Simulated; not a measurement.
**CCl₂FNSn: one change and its effect**

System: CCl₂FNSn, SMILES N#[C][Sn]([F])([Cl])[Cl].
Method of run A: RKS PBE0-D4/def2-TZVPP.

The geometry comes from this level: PBE0-D4/def2-TZVP. Text and figures count atoms from 1; the logs count them from 0 in places.

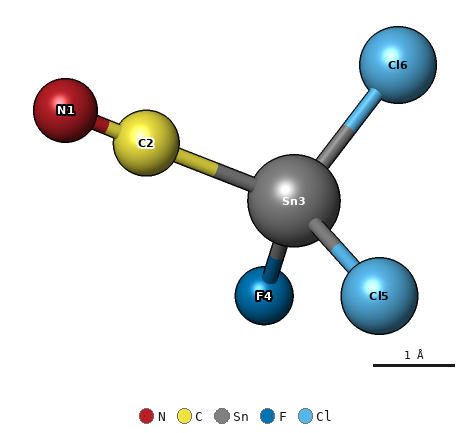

**Figure 1.** The structure (ball-and-stick view, seen at a tilt; atoms are numbered from 1 in the order of the input). Sticks mark near contacts. Bond lengths as drawn: Cl–Sn 2.27 Å, C–N 1.15 Å, C–Sn 2.08 Å and F–Sn 1.89 Å.

Input, run A:
```yaml
crystal:
  periodic: [false, false, false]
  atoms:
    - {symbol: N, position_ang: [1.617275, -1.865101, 1.139146]}
    - {symbol: C, position_ang: [0.917293, -1.094892, 0.647301]}
    - {symbol: Sn, position_ang: [-0.320464, 0.327366, -0.236194]}
    - {symbol: F, position_ang: [-1.783994, -0.612697, -0.974689]}
    - {symbol: Cl, position_ang: [0.746970, 1.400495, -1.933145]}
    - {symbol: Cl, position_ang: [-1.134981, 1.780829, 1.311279]}
basis:
  gaussian: {orbitals: def2-TZVPP}
hamiltonian: {xc: pbe0, dispersion: d4}
output: {orbitals: {seedname: orbitals}}
```

Hardware: 4 CPU threads, shared host.

Output (run A):
```
Functional definition: PBE0
  parameter a = 0.25
  parameter kappa = 0.804
  parameter beta = 0.06672455060314922
  exchange = (1 - a)*pbe_x(kappa = kappa, mu = beta*pi^2/3) + a*exact_x
  correlation = pbe_c(beta = beta)
1602 factors; their error is unknown
mean field evaluation 1: about -36105.7917 eV, gradient 5.9e1 eV
mean field evaluation 2: about -36087.3440 eV, gradient 1.1e2 eV
mean field evaluation 4: about -36112.1302 eV, gradient 9.3e0 eV
mean field evaluation 8: about -36112.2884 eV, gradient 2.5e-1 eV
mean field evaluation 16: about -36112.4427 eV, gradient 1.9e-4 eV
mean field -36112.44271945 eV, -1327.1077920469 hartree, gradient 3.4e-5 eV, S^2 0.000000; 0 other end points of the search recorded, 0 dependent functions left out
reference -36112.44275247 eV, -1327.1077932605 hartree; 39, 39 occupied and 188, 188 virtual orbitals, 1602 factors
Total energy: -36112.62856823 eV, -1327.1146218636 hartree
```

For run B the input was changed thus:
```diff
-  gaussian: {orbitals: def2-TZVPP}
+  gaussian: {orbitals: def2-SVP}
```

Predict how the results change.

The total energy of run B is 357.5 kcal/mol higher, which measures the change of settings and not a stability. The HOMO goes from −10.27 to −10.12 eV. The LUMO goes from −2.98 to −2.84 eV. The basis functions go from 227 to 104.

Output (run B):
```
Functional definition: PBE0
  parameter a = 0.25
  parameter kappa = 0.804
  parameter beta = 0.06672455060314922
  exchange = (1 - a)*pbe_x(kappa = kappa, mu = beta*pi^2/3) + a*exact_x
  correlation = pbe_c(beta = beta)
1072 factors; integrals over basis functions are off by at most 5.3e-4 eV
mean field evaluation 1: about -36091.1859 eV, gradient 5.1e1 eV
mean field evaluation 2: about -36075.6119 eV, gradient 1.0e2 eV
mean field evaluation 4: about -36096.6791 eV, gradient 6.8e0 eV
mean field evaluation 8: about -36096.9397 eV, gradient 8.7e-1 eV
mean field evaluation 16: about -36096.9415 eV, gradient 3.3e-5 eV
mean field -36096.94147485 eV, -1326.5381318152 hartree, gradient 4.1e-5 eV, S^2 0.000000; 0 other end points of the search recorded, 0 dependent functions left out
reference -36096.94150145 eV, -1326.5381327925 hartree; 39, 39 occupied and 65, 65 virtual orbitals, 1072 factors
Total energy: -36097.12731721 eV, -1326.5449613957 hartree
```

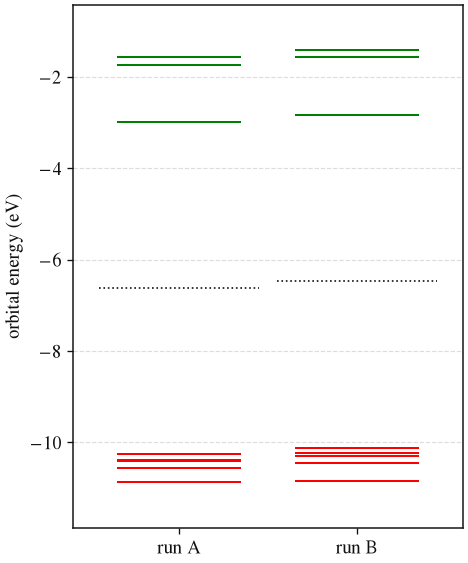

**Figure 2.** The five highest filled and three lowest empty orbital energies of the two runs; the dotted lines part filled from empty levels. The HOMO–LUMO gap is 7.29 eV in run A and 7.28 eV in run B.

The two runs side by side:

| quantity | run A | run B |
| --- | --- | --- |
| outcome | converged | converged |
| total energy (hartree) | −1327.114622 | −1326.544961 |
| HOMO (eV) | −10.27 | −10.12 |
| LUMO (eV) | −2.98 | −2.84 |
| basis functions | 227 | 104 |
| wall time (shared host) | 2.9 s | 1.4 s |
